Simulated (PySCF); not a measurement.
## Geometry relaxation, with input and output: C2H8N2

- system: C2H8N2
- method: PBE0-D3(BJ)/def2-SVP geometry optimisation from a GFN2-xTB Hessian, gas phase (PySCF 2.14.0)

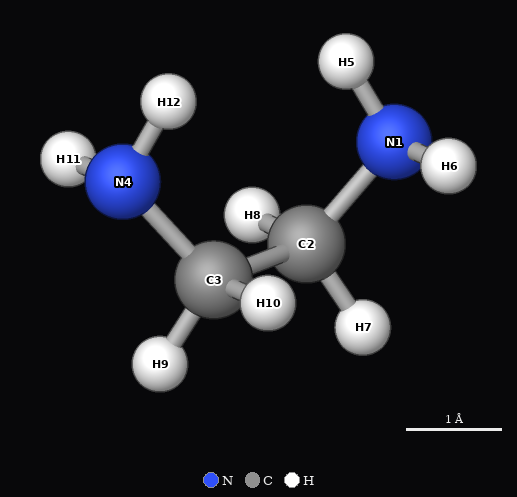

*The structure as given in the input (ball-and-stick view, seen at a tilt; atoms are numbered from 1 in the order of the input).*

Bond lengths as drawn: C–C 1.54 Å, C–H 1.09 Å, C–N 1.45 Å and H–N 1.02 Å.

**The input**
```
{"job": {"kind": "geom", "xc": "PBE0", "basis": "def2-SVP", "d3": "d3bj", "grid": 1, "maxiter": 40}, "charge": 0, "multiplicity": 1}
N      1.640208     0.222410    -0.031276
C      0.532470    -0.556226    -0.555965
C     -0.769296    -0.481862     0.272180
N     -1.400318     0.825455     0.309356
H      1.388889     1.204588     0.027525
H      1.876485    -0.091961     0.904458
H      0.858632    -1.597557    -0.614844
H      0.334059    -0.203387    -1.573262
H     -1.494971    -1.187920    -0.139267
H     -0.556937    -0.774801     1.305607
H     -1.641751     1.124441    -0.630083
H     -0.766269     1.516135     0.699544
```

The first line tells a small driver script what to run in PySCF; the rest is the geometry in Å.

Launch command:
```bash
OMP_NUM_THREADS=1 python <driver script> task.json out
```

**What the program printed**
```
step      E/eV     max force
  0     -5174.45752   0.9183
  1     -5174.48619   0.2502
  2     -5174.48601   0.0995
  3     -5174.48918   0.1290
  4     -5174.48977   0.0262
  5     -5174.48980   0.0100
```

**Trajectory as extended XYZ (Å, eV, eV/Å), 6 frames, from step=0 to step=5**
```
12
Properties=species:S:1:pos:R:3:forces:R:3 step=0 energy=-5174.45752
N     1.6402    0.2224   -0.0313   -0.0390  -0.1200  -0.2770
C     0.5325   -0.5562   -0.5560   -0.0860   0.3230   0.8540
C    -0.7693   -0.4819    0.2722    0.3020   0.6290  -0.5970
N    -1.4003    0.8255    0.3094   -0.0450  -0.2390   0.1840
H     1.3889    1.2046    0.0275   -0.0100   0.1140   0.0750
H     1.8765   -0.0920    0.9045    0.0350   0.0470   0.1640
H     0.8586   -1.5976   -0.6148    0.0630  -0.3610  -0.1650
H     0.3341   -0.2034   -1.5733   -0.1280  -0.0540  -0.3370
H    -1.4950   -1.1879   -0.1393   -0.2190  -0.3320  -0.0220
H    -0.5569   -0.7748    1.3056    0.0560  -0.2570   0.2510
H    -1.6418    1.1244   -0.6301    0.0070   0.1280  -0.1170
H    -0.7663    1.5161    0.6995    0.0630   0.1200  -0.0120
12
Properties=species:S:1:pos:R:3:forces:R:3 step=1 energy=-5174.48619
N     1.6194    0.2572   -0.0552   -0.0010   0.0240   0.1670
C     0.5359   -0.5787   -0.5336    0.0040   0.0370  -0.2460
C    -0.7793   -0.4871    0.2427   -0.0140  -0.0900   0.2330
N    -1.3703    0.8327    0.3442    0.0290   0.1010  -0.1400
H     1.3460    1.2414   -0.0607    0.0140  -0.1370  -0.0040
H     1.8493    0.0252    0.9150   -0.0500   0.0520  -0.1820
H     0.8815   -1.6302   -0.5482   -0.0370   0.0880   0.0070
H     0.3379   -0.3140   -1.5959    0.0700  -0.0440   0.1880
H    -1.5214   -1.1721   -0.2104    0.0700   0.0570   0.0320
H    -0.6085   -0.8700    1.2731   -0.0610   0.0850  -0.1770
H    -1.5661    1.2096   -0.5874    0.0480  -0.0680   0.1840
H    -0.7232    1.4852    0.7904   -0.0700  -0.1050  -0.0610
12
Properties=species:S:1:pos:R:3:forces:R:3 step=2 energy=-5174.48601
N     1.6346    0.2392   -0.0435    0.0160  -0.0010  -0.0350
C     0.5348   -0.5615   -0.5371   -0.0040  -0.0590  -0.0800
C    -0.7716   -0.4759    0.2538   -0.0300  -0.0860   0.0400
N    -1.3901    0.8304    0.3270   -0.0190  -0.0140   0.0340
H     1.3691    1.2202    0.0018   -0.0100   0.0620  -0.0190
H     1.8772   -0.0361    0.9054    0.0140  -0.0190   0.0720
H     0.8622   -1.6158   -0.5884   -0.0070   0.0290   0.0240
H     0.3360   -0.2638   -1.5837   -0.0050  -0.0020  -0.0030
H    -1.5024   -1.1880   -0.1706    0.0200   0.0310  -0.0080
H    -0.5850   -0.8258    1.2863    0.0030  -0.0050   0.0010
H    -1.6176    1.1686   -0.6051   -0.0130   0.0270  -0.0730
H    -0.7459    1.5079    0.7282    0.0330   0.0360   0.0470
12
Properties=species:S:1:pos:R:3:forces:R:3 step=3 energy=-5174.48918
N     1.6226    0.2499   -0.0513   -0.0020   0.0020  -0.0110
C     0.5345   -0.5736   -0.5391   -0.0040   0.0210   0.1260
C    -0.7765   -0.4864    0.2497    0.0260   0.0760  -0.1010
N    -1.3757    0.8301    0.3374    0.0020  -0.0020   0.0090
H     1.3552    1.2330   -0.0561    0.0030  -0.0200   0.0110
H     1.8438    0.0125    0.9152   -0.0030   0.0170  -0.0140
H     0.8726   -1.6235   -0.5625    0.0100  -0.0310  -0.0160
H     0.3395   -0.2956   -1.5896   -0.0140   0.0020  -0.0530
H    -1.5123   -1.1774   -0.1956   -0.0230  -0.0280  -0.0010
H    -0.6018   -0.8518    1.2766    0.0080  -0.0300   0.0460
H    -1.5660    1.1978   -0.5943    0.0090   0.0040   0.0230
H    -0.7346    1.4844    0.7836   -0.0120  -0.0110  -0.0200
12
Properties=species:S:1:pos:R:3:forces:R:3 step=4 energy=-5174.48977
N     1.6204    0.2545   -0.0542   -0.0040  -0.0070   0.0120
C     0.5355   -0.5763   -0.5360    0.0030   0.0130  -0.0180
C    -0.7781   -0.4866    0.2457    0.0010   0.0030   0.0230
N    -1.3721    0.8315    0.3420    0.0010  -0.0030  -0.0140
H     1.3479    1.2362   -0.0617    0.0010  -0.0150  -0.0010
H     1.8452    0.0238    0.9132   -0.0060   0.0070  -0.0180
H     0.8764   -1.6267   -0.5524   -0.0010   0.0080  -0.0020
H     0.3417   -0.3087   -1.5921    0.0080  -0.0050   0.0240
H    -1.5159   -1.1735   -0.2056    0.0040   0.0050   0.0050
H    -0.6093   -0.8624    1.2728   -0.0060   0.0110  -0.0230
H    -1.5634    1.2061   -0.5867    0.0070  -0.0050   0.0180
H    -0.7271    1.4812    0.7889   -0.0070  -0.0110  -0.0060
12
Properties=species:S:1:pos:R:3:forces:R:3 step=5 energy=-5174.48980
N     1.6217    0.2527   -0.0538    0.0020   0.0020   0.0060
C     0.5354   -0.5753   -0.5362    0.0000  -0.0010  -0.0050
C    -0.7776   -0.4859    0.2464   -0.0010  -0.0040   0.0030
N    -1.3741    0.8307    0.3407    0.0010   0.0080  -0.0060
H     1.3510    1.2346   -0.0613    0.0000  -0.0030   0.0000
H     1.8451    0.0217    0.9135   -0.0020   0.0020  -0.0050
H     0.8749   -1.6259   -0.5554   -0.0010   0.0010   0.0000
H     0.3415   -0.3054   -1.5910    0.0010   0.0000   0.0030
H    -1.5145   -1.1750   -0.2026    0.0010   0.0000   0.0000
H    -0.6078   -0.8592    1.2734   -0.0010   0.0010  -0.0020
H    -1.5633    1.2048   -0.5885    0.0030  -0.0020   0.0080
H    -0.7311    1.4814    0.7887   -0.0020  -0.0040  -0.0020
```

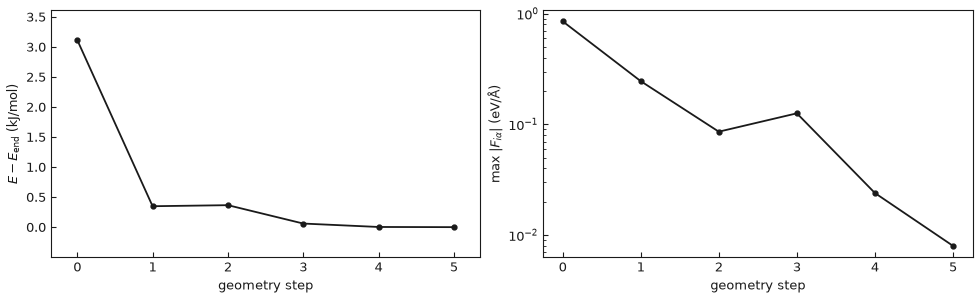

*Progress of the relaxation, step by step (steps are counted from 0).*

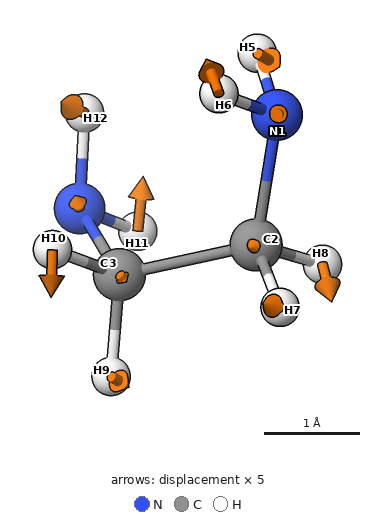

*The starting structure with the displacements as orange arrows, magnified 5 times (ball-and-stick view, seen at a tilt). The two geometries are laid on each other by the best rigid fit.*

The energy falls by 3.11 kJ/mol in 5 geometry steps. Largest force component: 0.85 eV/Å at the start, 0.008 eV/Å at the end. The largest moves after the best rigid fit, 0.12 Å, are those of H6 and H11. Largest moves by element: H 0.12 Å, N 0.04 Å, C 0.03 Å. Among the contacts that change: C2–C3 1.545 → 1.531 Å, C2–H7 1.093 → 1.104 Å, C2–H8 1.095 → 1.106 Å. Among the angles that change: H7–C2–H8 108.1° → 105.6°. (Atoms are counted from 1 in the order of the input.)

**Results in brief**

| quantity | value |
| --- | --- |
| outcome | converged |
| total energy | −190.158994 hartree |
| hardware | 1 CPU thread, shared host |
| wall time | 14 s |
| peak memory | 0.39 GiB |

Hardware: one thread of Arm Neoverse V2. The machine was shared with other jobs.
